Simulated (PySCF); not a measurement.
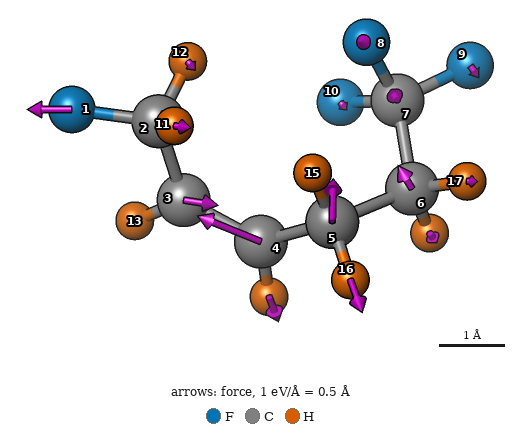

Starting geometry of C₆H₈F₄ with the computed forces as purple arrows. The picture is a ball-and-stick view, seen face on.

The start comes from GFN2-xTB. Its atoms were then displaced at random by about 0.01 Å.

Method: PySCF, PBE0-D3(BJ)/def2-SVP geometry optimisation, gas phase. 

### Is this structure relaxed? If not, where do the atoms go?

It isn't relaxed: the largest force vector, on a C atom, is 2.24 eV/Å. The final displacements have little in common with the starting forces (cosine between the two patterns 0.06). After 11 geometry steps the energy has fallen by 0.181 eV. The atom that moves furthest after the best rigid fit is an H atom (0.50 Å). By element the largest moves are H 0.50 Å, F 0.36 Å, C 0.08 Å. Near-neighbour distances that change, for instance: C–H 1.068 → 1.096 Å, C–F 1.346 → 1.375 Å, C–C 1.354 → 1.336 Å, C–H 1.085 → 1.101 Å. Among the angles between lasting bonds that change: C–C–C 110.0° → 114.6°, F–C–H 105.5° → 108.7°, H–C–H 108.8° → 106.4°. Among other motions, groups turn about C–C by about 20°.

Cost: the PBE0-D3(BJ)/def2-SVP geometry optimisation behind this (18 atoms in its input) needed 5.4 min on one thread of Arm Neoverse N1, with a peak memory of 0.93 GiB. The host was shared with other jobs.
